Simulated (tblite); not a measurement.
## Geometry relaxation, with input and output: C₄H₁₃ClOSi₂

- system: C₄H₁₃ClOSi₂
- method: GFN2-xTB geometry optimisation, gas phase (tblite 0.8.0)

It belongs to a series of runs on one base structure; here: constitutional isomer.

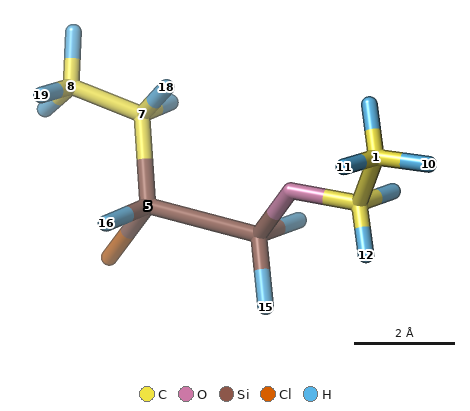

Figure 1. The input geometry (stick view, seen at a tilt; atoms are numbered from 1 in the order of the input).

### Key numbers

| quantity | value |
| --- | --- |
| outcome | converged |
| total energy | −744.4373 eV |
| hardware | 1 CPU thread, shared host |
| wall time | 1.6 s |
| peak memory | 0.18 GiB |

### Input
```
{"job": {"kind": "relax", "xc": "GFN2-xTB", "basis": "xTB"}, "charge": 0, "multiplicity": 1}
C     -3.337500     1.691300     0.108500
C     -2.777100     0.543300    -0.700900
O     -1.360600     0.479500    -0.446800
Si    -0.481200    -0.699500    -1.217600
Si     1.760700    -0.534200    -0.654900
Cl     2.834100    -2.046500    -1.543000
C      1.952700    -0.643700     1.190700
C      3.373400    -0.456600     1.732800
H     -3.145700     1.554100     1.179200
H     -4.429900     1.775600    -0.040100
H     -2.876900     2.636100    -0.184800
H     -2.975000     0.699800    -1.755800
H     -3.257900    -0.393800    -0.364000
H     -1.015900    -2.025400    -0.785400
H     -0.689100    -0.570600    -2.673600
H      2.340000     0.747800    -1.145600
H      1.577600    -1.616400     1.536100
H      1.309500     0.106900     1.657600
H      3.774800     0.519300     1.454800
H      4.050500    -1.231000     1.354000
H      3.364700    -0.519100     2.826000
```

The first line tells a small driver script what to run in tblite; the rest is the geometry in Å.

Command:
```bash
OMP_NUM_THREADS=1 python <driver script> task.json out
```

### What the program printed
```
step      E/eV     max force
  0    -744.19174    1.375
  1    -744.27182    0.774
  2    -744.29925    0.303
  3    -744.31081    0.270
  4    -744.32058    0.263
  5    -744.32825    0.253
  6    -744.33837    0.289
  7    -744.34937    0.342
  8    -744.35916    0.237
  9    -744.36545    0.194
 10    -744.36960    0.162
 11    -744.37331    0.161
 12    -744.37712    0.142
 13    -744.38051    0.129
 14    -744.38327    0.138
 15    -744.38551    0.133
 16    -744.38762    0.134
 17    -744.38987    0.112
 18    -744.39242    0.110
 19    -744.39535    0.115
 20    -744.39850    0.120
 21    -744.40173    0.137
 22    -744.40521    0.123
 23    -744.40883    0.118
 24    -744.41185    0.110
 25    -744.41384    0.095
 26    -744.41516    0.096
 27    -744.41642    0.102
 28    -744.41798    0.109
 29    -744.41984    0.110
 30    -744.42177    0.095
 31    -744.42353    0.082
 32    -744.42506    0.071
 33    -744.42632    0.073
 34    -744.42728    0.060
 35    -744.42798    0.051
 36    -744.42852    0.049
 37    -744.42895    0.040
 38    -744.42933    0.042
 39    -744.42967    0.035
 40    -744.42997    0.033
 41    -744.43023    0.036
 42    -744.43048    0.043
 43    -744.43076    0.042
 44    -744.43109    0.037
 45    -744.43138    0.032
 46    -744.43159    0.027
 47    -744.43177    0.033
 48    -744.43199    0.038
 49    -744.43228    0.033
 50    -744.43259    0.031
 51    -744.43285    0.032
 52    -744.43307    0.031
 53    -744.43329    0.032
 54    -744.43350    0.036
 55    -744.43369    0.035
 56    -744.43388    0.033
 57    -744.43411    0.040
 58    -744.43440    0.046
 59    -744.43466    0.037
 60    -744.43486    0.032
 61    -744.43500    0.029
 62    -744.43516    0.033
 63    -744.43532    0.029
 64    -744.43546    0.022
 65    -744.43557    0.021
 66    -744.43567    0.026
 67    -744.43579    0.035
 68    -744.43590    0.030
 69    -744.43598    0.017
 70    -744.43604    0.015
 71    -744.43612    0.023
 72    -744.43624    0.034
 73    -744.43636    0.034
 74    -744.43646    0.024
 75    -744.43653    0.015
 76    -744.43658    0.019
 77    -744.43664    0.028
 78    -744.43671    0.024
 79    -744.43677    0.017
 80    -744.43682    0.016
 81    -744.43686    0.018
 82    -744.43693    0.025
 83    -744.43700    0.023
 84    -744.43706    0.013
 85    -744.43709    0.012
 86    -744.43712    0.012
 87    -744.43714    0.013
 88    -744.43718    0.013
 89    -744.43721    0.012
 90    -744.43723    0.011
 91    -744.43725    0.010
 92    -744.43726    0.007
```

### Trajectory as extended XYZ (Å, eV, eV/Å), 5 of the 93 frames kept, from step=0 to step=92
```
21
Properties=species:S:1:pos:R:3:forces:R:3 step=0 energy=-744.19174
C    -3.3375    1.6913    0.1085   -0.5700   0.4830   0.3260
C    -2.7771    0.5433   -0.7009    0.6040   0.0100   0.9750
O    -1.3606    0.4795   -0.4468   -0.4060  -0.9160  -0.9410
Si   -0.4812   -0.6995   -1.2176   -0.0860   0.1030   0.3970
Si    1.7607   -0.5342   -0.6549   -0.3570   0.4420  -1.1820
Cl    2.8341   -2.0465   -1.5430   -0.2160   0.3150   0.1710
C     1.9527   -0.6437    1.1907    0.2710  -0.1510   1.0830
C     3.3734   -0.4566    1.7328    0.0750  -0.1140   0.1360
H    -3.1457    1.5541    1.1792   -0.0290  -0.0790  -0.3050
H    -4.4299    1.7756   -0.0401    0.5360  -0.0850   0.0400
H    -2.8769    2.6361   -0.1848   -0.0290  -0.1360  -0.0430
H    -2.9750    0.6998   -1.7558    0.1120  -0.0980  -0.2260
H    -3.2579   -0.3938   -0.3640    0.2780   0.1860  -0.2660
H    -1.0159   -2.0254   -0.7854   -0.0310   0.2870  -0.2210
H    -0.6891   -0.5706   -2.6736   -0.0980  -0.0800   0.1280
H     2.3400    0.7478   -1.1456    0.0820  -0.3270   0.1140
H     1.5776   -1.6164    1.5361    0.0570   0.1140  -0.0010
H     1.3095    0.1069    1.6576    0.0100  -0.0310  -0.0300
H     3.7748    0.5193    1.4548   -0.0620  -0.1350  -0.0140
H     4.0505   -1.2310    1.3540   -0.2060   0.2080   0.0430
H     3.3647   -0.5191    2.8260    0.0640   0.0030  -0.1830
21
Properties=species:S:1:pos:R:3:forces:R:3 step=23 energy=-744.40883
C    -3.2385    1.7001    0.1331   -0.0420   0.0640   0.0380
C    -2.7425    0.5336   -0.6998    0.0000  -0.0230   0.0110
O    -1.3569    0.3724   -0.5729    0.0060  -0.0010  -0.0040
Si   -0.5132   -0.7959   -1.3137    0.0320  -0.0130   0.0480
Si    1.6277   -0.4191   -0.5927    0.0300   0.0440  -0.0900
Cl    2.6842   -1.9212   -1.4883    0.0610   0.0590   0.0250
C     1.9087   -0.5928    1.2892    0.0370  -0.0020   0.0170
C     3.3687   -0.4424    1.7196   -0.0530  -0.0160  -0.0040
H    -3.0291    1.5339    1.1856    0.0630  -0.0180   0.0170
H    -4.3113    1.8080    0.0064   -0.0540  -0.0190  -0.0160
H    -2.7605    2.6235   -0.1781    0.0830   0.0140  -0.0150
H    -2.9847    0.6854   -1.7548   -0.0320   0.0680  -0.0910
H    -3.2355   -0.3904   -0.3852   -0.0550  -0.0680   0.0540
H    -1.0552   -2.1155   -0.9510   -0.0470  -0.0590   0.0190
H    -0.7295   -0.7344   -2.7668    0.0140   0.0250  -0.0550
H     2.3053    0.8253   -0.9996   -0.0220  -0.0390  -0.0260
H     1.5550   -1.5799    1.6021   -0.0170   0.0840   0.0710
H     1.3007    0.1494    1.8120    0.0210  -0.0760   0.0150
H     3.7657    0.5322    1.4341   -0.0550  -0.0920   0.0140
H     3.9767   -1.2126    1.2453   -0.0150   0.0790   0.0660
H     3.4551   -0.5428    2.8028    0.0450  -0.0140  -0.0940
21
Properties=species:S:1:pos:R:3:forces:R:3 step=46 energy=-744.43159
C    -3.1651    1.7065    0.1473    0.0130  -0.0100  -0.0080
C    -2.7686    0.5210   -0.7181    0.0100  -0.0100  -0.0020
O    -1.3899    0.2927   -0.6191    0.0090   0.0020   0.0060
Si   -0.5312   -0.8767   -1.3393   -0.0120   0.0000  -0.0110
Si    1.5809   -0.4120   -0.5669   -0.0210  -0.0040  -0.0030
Cl    2.8044   -1.7954   -1.4396   -0.0030   0.0050  -0.0160
C     1.8748   -0.5749    1.3188   -0.0060  -0.0050  -0.0150
C     3.3473   -0.4428    1.7016   -0.0110  -0.0060   0.0130
H    -2.9033    1.5098    1.1838    0.0080   0.0180  -0.0050
H    -4.2362    1.8776    0.0778    0.0130  -0.0150  -0.0090
H    -2.6409    2.5991   -0.1838    0.0120  -0.0020   0.0160
H    -3.0269    0.7078   -1.7670   -0.0020   0.0070   0.0050
H    -3.3048   -0.3796   -0.3970   -0.0070  -0.0040  -0.0040
H    -1.0977   -2.1974   -1.0085    0.0150  -0.0020   0.0090
H    -0.6789   -0.7957   -2.8044   -0.0090   0.0010   0.0220
H     2.1675    0.8798   -0.9641   -0.0050   0.0110  -0.0080
H     1.5116   -1.5447    1.6679   -0.0110   0.0000  -0.0160
H     1.2905    0.1796    1.8486    0.0270   0.0020   0.0020
H     3.7358    0.5352    1.4263   -0.0180  -0.0050  -0.0020
H     3.9392   -1.1978    1.1896   -0.0020   0.0070   0.0010
H     3.4824   -0.5752    2.7732   -0.0030   0.0110   0.0250
21
Properties=species:S:1:pos:R:3:forces:R:3 step=69 energy=-744.43598
C    -3.1109    1.7074    0.1566    0.0000   0.0070   0.0040
C    -2.7492    0.5134   -0.7111   -0.0060   0.0040   0.0070
O    -1.3801    0.2459   -0.6001   -0.0010   0.0060  -0.0070
Si   -0.5330   -0.9209   -1.3354   -0.0050  -0.0040  -0.0040
Si    1.5727   -0.3936   -0.5918    0.0030   0.0100  -0.0090
Cl    2.8455   -1.7060   -1.4997    0.0090  -0.0060   0.0060
C     1.8494   -0.5704    1.2958   -0.0010   0.0010  -0.0030
C     3.3123   -0.4415    1.7124    0.0020  -0.0020   0.0040
H    -2.8468    1.5053    1.1914   -0.0100  -0.0030   0.0040
H    -4.1773    1.9041    0.0908    0.0030   0.0060   0.0040
H    -2.5637    2.5862   -0.1739    0.0020   0.0040  -0.0040
H    -2.9938    0.7151   -1.7607    0.0020  -0.0040   0.0040
H    -3.3180   -0.3704   -0.3994    0.0080  -0.0080   0.0040
H    -1.0654   -2.2494   -0.9817   -0.0010  -0.0060   0.0090
H    -0.7312   -0.8485   -2.7928    0.0090  -0.0040  -0.0130
H     2.1013    0.9286   -0.9743    0.0020  -0.0040   0.0110
H     1.4758   -1.5401    1.6342   -0.0090  -0.0020  -0.0140
H     1.2595    0.1843    1.8186   -0.0010   0.0010   0.0020
H     3.7098    0.5329    1.4382   -0.0060  -0.0010  -0.0130
H     3.9128   -1.2034    1.2215    0.0090   0.0070  -0.0040
H     3.4214   -0.5621    2.7888   -0.0070  -0.0030   0.0090
21
Properties=species:S:1:pos:R:3:forces:R:3 step=92 energy=-744.43726
C    -3.0896    1.7097    0.1660    0.0010   0.0010   0.0010
C    -2.7414    0.5115   -0.7022    0.0020  -0.0020   0.0000
O    -1.3685    0.2520   -0.6243    0.0030   0.0030   0.0000
Si   -0.5273   -0.9291   -1.3441   -0.0050  -0.0020   0.0050
Si    1.5766   -0.3827   -0.6090   -0.0040  -0.0030  -0.0010
Cl    2.8710   -1.6803   -1.5077    0.0010  -0.0020  -0.0010
C     1.8317   -0.5739    1.2797    0.0050  -0.0010   0.0020
C     3.2887   -0.4384    1.7139    0.0010   0.0000  -0.0010
H    -2.8400    1.5028    1.2033    0.0050  -0.0020   0.0010
H    -4.1516    1.9261    0.0912   -0.0020   0.0000   0.0020
H    -2.5243    2.5790   -0.1595    0.0010   0.0020  -0.0030
H    -3.0115    0.7057   -1.7468   -0.0020  -0.0020  -0.0010
H    -3.2968   -0.3740   -0.3716   -0.0010  -0.0020  -0.0010
H    -1.0523   -2.2504   -0.9518   -0.0030   0.0040  -0.0020
H    -0.7304   -0.8929   -2.8021   -0.0030  -0.0010  -0.0040
H     2.0982    0.9464   -0.9740    0.0030   0.0030   0.0000
H     1.4592   -1.5496    1.6017    0.0010   0.0010   0.0010
H     1.2304    0.1716    1.8029    0.0010  -0.0020  -0.0020
H     3.6836    0.5371    1.4392   -0.0020  -0.0010   0.0070
H     3.8990   -1.1975    1.2306    0.0030   0.0030   0.0020
H     3.3863   -0.5561    2.7920   -0.0050   0.0010  -0.0040
```

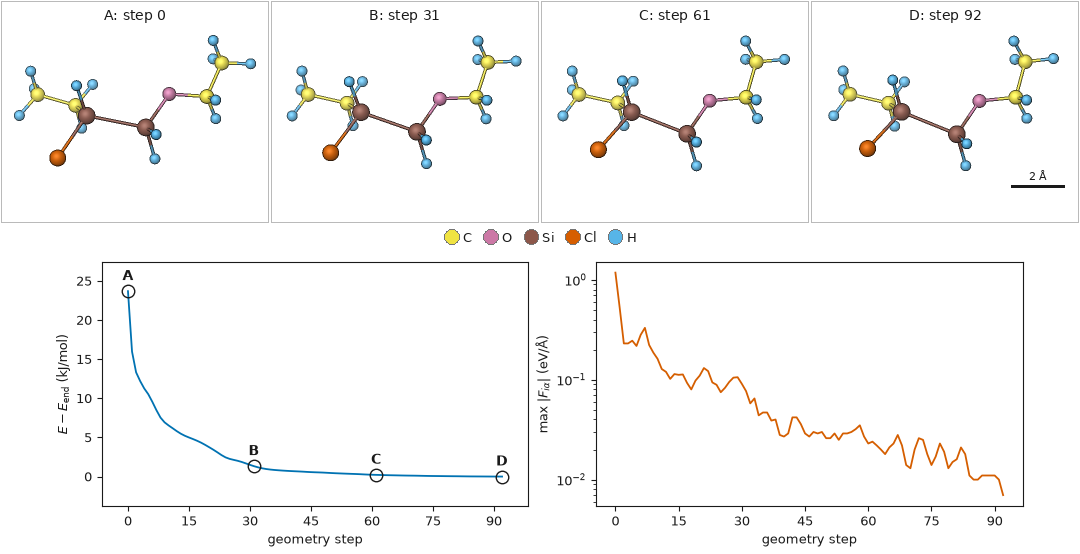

Figure 2. Frames of the relaxation (ball-and-stick view, seen at a tilt) above the curves, on which the letters mark them (steps are counted from 0).

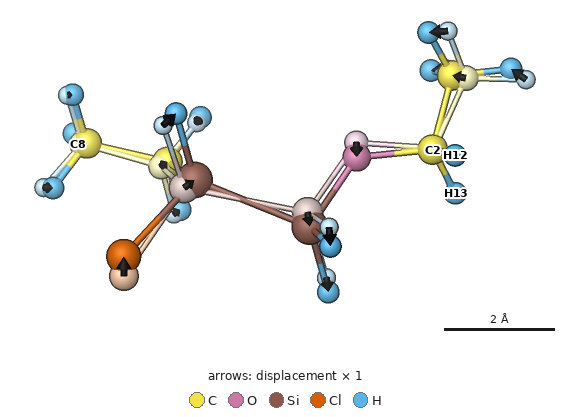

Figure 3. Start (faint) and end (solid) with the displacements as black arrows, at true length (ball-and-stick view, seen at a tilt). The two geometries are laid on each other by the best rigid fit. The atom that moves furthest after the best rigid fit is Cl6 (0.37 Å). By element the largest moves are Cl 0.37 Å, H 0.36 Å, O 0.29 Å, Si 0.27 Å, C 0.26 Å. Distances before and after: Si5–C7 1.859 → 1.915 Å, O3–Si4 1.661 → 1.619 Å, C2–O3 1.441 → 1.399 Å, Si4–Si5 2.317 → 2.295 Å. Among the angles that change: O3–Si4–Si5 110.4° → 99.2°, C2–O3–Si4 118.1° → 128.3°, Si5–Si4–H14 109.8° → 117.0°. Over 92 geometry steps the energy falls by 23.7 kJ/mol. The largest force component goes from 1.2 to 0.007 eV/Å. (Atoms are counted from 1 in the order of the input.)

Hardware: one thread of AMD EPYC 7R43. The machine was shared with other jobs.
